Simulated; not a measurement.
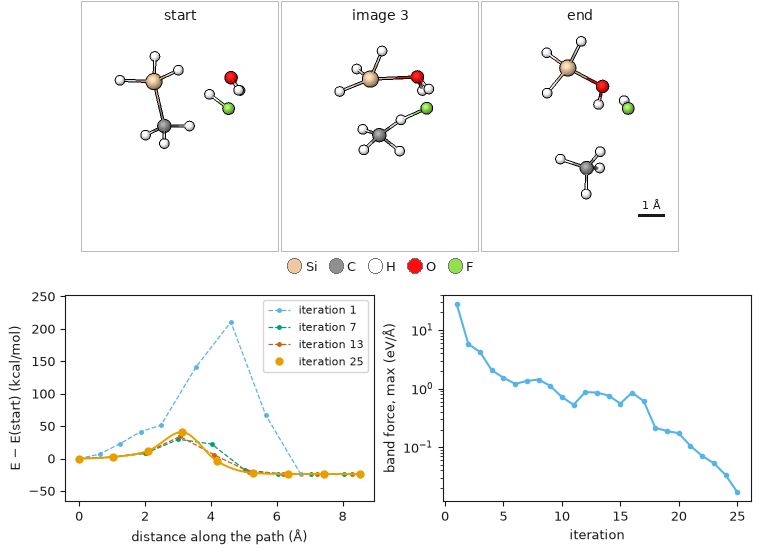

A search for the minimum-energy path of CH9FOSi by the nudged elastic band. Images are numbered from 0 (start) to 8 (end). The plot follows the band through its iterations. The picture is a ball-and-stick view, seen from a free direction.

Computed with RKS B3LYP-D4/def2-SVP. Set-up: 7 movable images; climbing image; force threshold 0.03 eV/Å; iteration limit 60; starting path through a guess of the saddle point.

How did the profile develop, and is the result final?

Answer. The result is final at these settings. The band converged in 25 iterations. The largest component of the band force went from 28 to 0.017 eV/Å. The climbing image converged on the top of the path. Its vibrational analysis gives one imaginary mode (1085i cm⁻¹), as a transition state must have. The first iteration put the highest image at 210.6 kcal/mol. Forward barrier 40.8 kcal/mol, backward barrier 64.8 kcal/mol, with image 3 at the top; the reaction energy is −24.0 kcal/mol.

Wall time of the runs: B3LYP-D4/def2-SVP vibrational analysis, 2.3 min; B3LYP-D4/def2-SVP path search (13 atoms), 7 min. They ran on 2 threads of Arm Neoverse V1. This isn't a like-for-like benchmark. The hosts were shared, and the program was a development build.
